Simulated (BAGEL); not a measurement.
**PBE0/def2-SVPD (density fitting with qzvpp-jkfit) run of [B2PH6]− (SMILES BP[BH3-])**

What is the energy change on altering one bond length of [B2PH6]− at PBE0/def2-SVPD (density fitting with qzvpp-jkfit)? 

Program for the calculation: BAGEL 1.2.2.

**1. The structure to begin with**

The species is [B2PH6]− (9 atoms), meant as a singlet with charge -1. As SMILES, `BP[BH3-]`. Geometry: relaxed at GFN2-xTB.

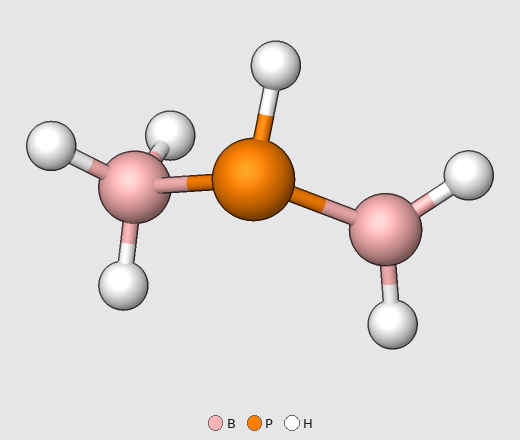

Viewed from a chosen angle; boron pink, phosphorus orange, hydrogen white.

**2. A single-point energy at PBE0/def2-SVPD (density fitting with qzvpp-jkfit)**

The input, calc.json:

```json
{ "bagel" : [

{
  "title" : "molecule",
  "basis" : "def2-svpd.json",
  "df_basis" : "qzvpp-jkfit",
  "angstrom" : true,
  "geometry" : [
    { "atom" : "B", "xyz" : [      -1.048220,       0.924770,      -0.958900 ] },
    { "atom" : "P", "xyz" : [       0.653540,       0.543180,      -0.478640 ] },
    { "atom" : "B", "xyz" : [       0.663670,      -1.090890,       0.712500 ] },
    { "atom" : "H", "xyz" : [      -1.647740,       0.145020,      -1.615970 ] },
    { "atom" : "H", "xyz" : [      -1.545140,       1.981940,      -0.763540 ] },
    { "atom" : "H", "xyz" : [       0.935590,       1.601400,       0.376270 ] },
    { "atom" : "H", "xyz" : [       1.796500,      -1.247810,       1.078930 ] },
    { "atom" : "H", "xyz" : [       0.277510,      -1.994640,       0.019460 ] },
    { "atom" : "H", "xyz" : [      -0.085710,      -0.862970,       1.629880 ] }
  ]
},

{
  "title" : "ks",
  "xc_func" : "pbe0",
  "charge" : -1
},

{
  "title" : "print",
  "file" : "orbitals.molden",
  "orbitals" : true
}

]}
```

The basis set def2-SVPD is read from a file made from the Basis Set Exchange's data (not shown).

Command:

```sh
$ BAGEL_NUM_THREADS=1 BAGEL calc.json > calc.out
```

The log of the run:

```text
* using 1 threads per process

  ===============================================================
  ===============================================================

  *** Geometry ***

  { "atom" : "B", "xyz" : [     -1.980849,      1.747562,     -1.812058 ] },
  { "atom" : "P", "xyz" : [      1.235012,      1.026461,     -0.904499 ] },
  { "atom" : "B", "xyz" : [      1.254155,     -2.061483,      1.346430 ] },
  { "atom" : "H", "xyz" : [     -3.113777,      0.274048,     -3.053741 ] },
  { "atom" : "H", "xyz" : [     -2.919891,      3.745324,     -1.442881 ] },
  { "atom" : "H", "xyz" : [      1.768009,      3.026207,      0.711047 ] },
  { "atom" : "H", "xyz" : [      3.394893,     -2.358019,      2.038882 ] },
  { "atom" : "H", "xyz" : [      0.524418,     -3.769323,      0.036774 ] },
  { "atom" : "H", "xyz" : [     -0.161968,     -1.630777,      3.080027 ] },

  Number of auxiliary basis functions:      386

  Since a DF basis is specified, we compute 2- and 3-index integrals:
    o Being stored without compression. Storage requirement is 0.039 GB

  Number of basis functions:      112
  Number of electrons      :       31

    * METHOD: MOLECULE                             1.28

  *** Kohn-Sham DFT ***

    * Removing 15586 points whose weight is below 1.00e-10
    * Grid points: 118568

  === Nuclear Repulsion ===
    86.0354946302

       - DIIS with orbital gradients will be used.

  === KS iteration (pbe0 / def2-svpd.json) ===
      0       -354.15735715          0.07923280           2.16
      1       -299.23074889          0.14006812           2.02
      2       -354.44141247          0.07441753           1.91
      3       -382.06508741          0.08320145           1.78
      4       -382.03562588          0.10149319           1.21
      5       -388.80240634          0.08543520           1.33
      6       -384.52092945          0.10015101           1.47
      7       -389.13827029          0.08237503           1.35
      8       -368.96864715          0.12998263           1.96
      9       -392.41572560          0.05138311           1.51
     10       -393.86009056          0.02906633           1.31
     11       -394.31856318          0.00432441           1.66
     12       -394.32616740          0.00191442           1.68
     13       -394.32794927          0.00064307           1.54
     14       -394.32814438          0.00011776           1.35
     15       -394.32815169          0.00003359           1.69
     16       -394.32815224          0.00001187           1.56
     17       -394.32815232          0.00000314           1.68
     18       -394.32815232          0.00000089           1.95
     19       -394.32815232          0.00000022           1.68
     20       -394.32815232          0.00000009           1.49
     21       -394.32815232          0.00000004           1.35
     22       -394.32815232          0.00000001           1.63
     23       -394.32815232          0.00000001           1.97
    * SCF iteration converged.

    * Permanent dipole moment:
           (    0.087411,    -1.005401,     0.476130) a.u.

    * METHOD: KS                                  43.71

    * METHOD: PRINT                                0.06

  ===============================================================
```

It took 46 s on 1 thread of Intel Xeon at 2.50GHz (Skylake/Cascade Lake), shared host; peak memory 0.58 GiB.

**3. The distorted shape, same level**

The input, input.json:

```json
{ "bagel": [

{
  "title": "molecule",
  "basis": "def2-svpd.json",
  "df_basis": "qzvpp-jkfit",
  "angstrom": true,
  "geometry": [
    { "atom": "B", "xyz": [   -1.614660,    1.003233,   -1.142123 ] },
    { "atom": "P", "xyz": [    0.087100,    0.621643,   -0.661863 ] },
    { "atom": "B", "xyz": [    0.097230,   -1.012427,    0.529277 ] },
    { "atom": "H", "xyz": [   -2.214180,    0.223483,   -1.799193 ] },
    { "atom": "H", "xyz": [   -2.111580,    2.060403,   -0.946763 ] },
    { "atom": "H", "xyz": [    0.369150,    1.679863,    0.193047 ] },
    { "atom": "H", "xyz": [    1.796500,   -1.247810,    1.078930 ] },
    { "atom": "H", "xyz": [   -0.288930,   -1.916177,   -0.163763 ] },
    { "atom": "H", "xyz": [   -0.652150,   -0.784507,    1.446657 ] }
  ]
},
{ "title": "ks", "xc_func": "pbe0", "charge": -1 },
{ "title": "print", "file": "orbitals.molden", "orbitals": true }

]}
```

The basis set def2-SVPD is read from a file made from the Basis Set Exchange's data (not shown).

Command:

```sh
$ BAGEL_NUM_THREADS=1 BAGEL input.json > input.out
```

The log of the run:

```text
* using 1 threads per process

  ===============================================================
  ===============================================================

  *** Geometry ***

  { "atom" : "B", "xyz" : [     -3.051265,      1.895836,     -2.158300 ] },
  { "atom" : "P", "xyz" : [      0.164595,      1.174735,     -1.250740 ] },
  { "atom" : "B", "xyz" : [      0.183738,     -1.913210,      1.000189 ] },
  { "atom" : "H", "xyz" : [     -4.184194,      0.422322,     -3.399982 ] },
  { "atom" : "H", "xyz" : [     -3.990308,      3.893597,     -1.789123 ] },
  { "atom" : "H", "xyz" : [      0.697592,      3.174481,      0.364806 ] },
  { "atom" : "H", "xyz" : [      3.394893,     -2.358019,      2.038882 ] },
  { "atom" : "H", "xyz" : [     -0.545999,     -3.621050,     -0.309467 ] },
  { "atom" : "H", "xyz" : [     -1.232385,     -1.482503,      2.733786 ] },

  Number of auxiliary basis functions:      386

  Since a DF basis is specified, we compute 2- and 3-index integrals:
    o Being stored without compression. Storage requirement is 0.039 GB

  Number of basis functions:      112
  Number of electrons      :       31

    * METHOD: MOLECULE                             1.51

  *** Kohn-Sham DFT ***

    * Removing 15007 points whose weight is below 1.00e-10
    * Grid points: 119147

  === Nuclear Repulsion ===
    84.6488005344

       - DIIS with orbital gradients will be used.

  === KS iteration (pbe0 / def2-svpd.json) ===
      0       -354.39224688          0.07767535           2.33
      1       -300.42867466          0.13610465           2.07
      2       -354.63953089          0.07289993           1.98
      3       -382.02327689          0.08328451           2.51
      4       -382.73912491          0.09318420           2.51
      5       -389.13000134          0.07962474           2.65
      6       -387.39756453          0.09038697           2.27
      7       -389.10717516          0.07842615           2.40
      8       -369.47800314          0.12685567           2.00
      9       -391.05030948          0.06092729           2.59
     10       -390.72915516          0.06532521           2.31
     11       -394.24212504          0.00771196           2.54
     12       -394.26687347          0.00458721           2.94
     13       -394.27756159          0.00157279           2.60
     14       -394.27877474          0.00046882           3.39
     15       -394.27888223          0.00012755           2.84
     16       -394.27889095          0.00001388           2.27
     17       -394.27889113          0.00000747           2.86
     18       -394.27889116          0.00000395           2.04
     19       -394.27889117          0.00000164           3.07
     20       -394.27889117          0.00000079           2.21
     21       -394.27889117          0.00000020           2.32
     22       -394.27889117          0.00000007           3.09
     23       -394.27889117          0.00000002           2.89
     24       -394.27889117          0.00000001           2.48
    * SCF iteration converged.

    * Permanent dipole moment:
           (    0.752879,    -1.252220,     0.798496) a.u.

    * METHOD: KS                                  67.58

    * METHOD: PRINT                                0.03

  ===============================================================
```

Wall time 71 s (1 thread of Intel Xeon at 2.50GHz (Skylake/Cascade Lake), shared host); peak memory 0.58 GiB.

**4. What came out**

At PBE0/def2-SVPD (density fitting with qzvpp-jkfit):

```
                                                              quantity          value
                                             first shape: total energy  -394.32815 Eh
                                              first shape: HOMO energy       -1.58 eV
                                              first shape: LUMO energy        3.22 eV
    first shape: HOMO–LUMO gap (to an unbound level, set by the basis)        4.80 eV
                                         distorted shape: total energy  -394.27889 Eh
                                          distorted shape: HOMO energy       -1.73 eV
                                          distorted shape: LUMO energy        2.90 eV
distorted shape: HOMO–LUMO gap (to an unbound level, set by the basis)        4.62 eV
     energy change with the B3–H7 bond stretched from 1.201 to 1.801 Å       1.340 eV
```

With the B3–H7 bond stretched from 1.201 to 1.801 Å the energy rises by 1.34 eV (129 kJ/mol). The first shape isn't relaxed at this level, so the change isn't measured from a minimum.
